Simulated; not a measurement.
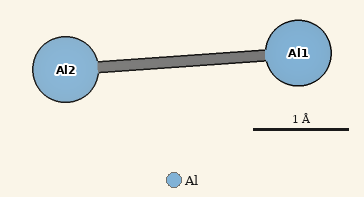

**Figure 1.** The structure (ball-and-stick view, seen at a tilt; atoms are numbered from 1 in the order of the input). Sticks mark near contacts.

**Al$_{2}$: one change and its effect**

System: Al$_{2}$, charge +1, multiplicity 2.
Method of run A: UKS PBE0-D4/def2-TZVPP.

The geometry comes from this level: PBE0-D4/def2-TZVPP. Text and figures count atoms from 1; the logs count them from 0 in places.

## Input, run A
```yaml
crystal:
  periodic: [false, false, false]
  atoms:
    - { symbol: Al, position_ang: [0.0, 0.0, 0.01327523] }
    - { symbol: Al, position_ang: [0.0, 0.0, 2.49152477] }
magnetization:
  spin_polarized: true
  initial_magnetization: 1
total_charge: 1
basis:
  gaussian: { orbitals: def2-TZVPP }
hamiltonian:
  xc: pbe0
  dispersion: d4
```

Command:
```bash
dft run input.yaml --threads 2 --pin off --max-ram 5120MiB --backend cpu --events-out ev --progress --plain --runs-dir out
```

Hardware: 2 threads of Intel Xeon @ 2.50GHz (Skylake/Cascade Lake), 189 GiB of memory available, shared host.

## Output (run A)
```
Engine: dft, x86_64-unknown-linux-gnu
Functional definition: PBE0
  parameter a = 0.25
  parameter kappa = 0.804
  parameter beta = 0.06672455060314922
  exchange = (1 - a)*pbe_x(kappa = kappa, mu = beta*pi^2/3) + a*exact_x
  correlation = pbe_c(beta = beta)
600 factors; their error is unknown
mean field evaluation 1: about -13178.1804 eV, gradient 8.5e0 eV
mean field evaluation 2: about -13178.4536 eV, gradient 6.6e0 eV
mean field evaluation 4: about -13178.6763 eV, gradient 7.7e-2 eV
mean field evaluation 8: about -13178.6964 eV, gradient 1.6e-3 eV
mean field evaluation 16: about -13178.6964 eV, gradient 6.1e-6 eV
mean field evaluation 32: about -13178.5413 eV, gradient 3.3e-5 eV
mean field -13178.69639414 eV, -484.3081596433 hartree, gradient 5.5e-6 eV, S^2 0.756377; 8 other end points of the search recorded, 0 dependent functions left out
reference -13178.69641841 eV, -484.3081605352 hartree; 13, 12 occupied and 71, 72 virtual orbitals, 600 factors
Total energy: -13178.74589448 eV, -484.3099787474 hartree
```

For run B the input was changed thus:
```diff
-  xc: pbe0
+  xc: { name: B3LYP }
```

How does run B compare with run A?

The total energies belong to different methods, so their difference says nothing on which is more stable or more accurate. The functional changes from PBE0 to B3LYP.

## Output (run B)
```
Engine: dft, x86_64-unknown-linux-gnu
Functional definition: B3LYP
  parameter a0 = 0.2
  parameter ax = 0.72
  parameter ac = 0.81
  exchange = (1 - a0 - ax)*slater_x + ax*b88_x + a0*exact_x
  correlation = (1 - ac)*vwn_rpa_c + ac*lyp_c
586 factors; their error is unknown
mean field evaluation 1: about -13185.5133 eV, gradient 9.2e0 eV
mean field evaluation 2: about -13185.7689 eV, gradient 8.0e0 eV
mean field evaluation 4: about -13186.1185 eV, gradient 7.6e-2 eV
mean field evaluation 8: about -13186.1336 eV, gradient 8.2e-4 eV
mean field evaluation 16: about -13186.1336 eV, gradient 3.7e-5 eV
mean field evaluation 32: about -13186.0194 eV, gradient 1.7e-6 eV
mean field -13186.13357594 eV, -484.5814710335 hartree, gradient 4.6e-6 eV, S^2 0.754072; 7 other end points of the search recorded, 0 dependent functions left out
reference -13186.13375785 eV, -484.5814777185 hartree; 13, 12 occupied and 71, 72 virtual orbitals, 586 factors
Total energy: -13186.23261811 eV, -484.5851107662 hartree
```

## The two runs side by side

| quantity | run A | run B |
| --- | --- | --- |
| outcome | converged | converged |
| total energy (hartree) | −484.309979 | −484.585111 |
| ⟨S²⟩ | 0.756 | 0.754 |
| basis functions | 84 | 84 |
| wall time (shared host) | 7.7 s | 7.4 s |
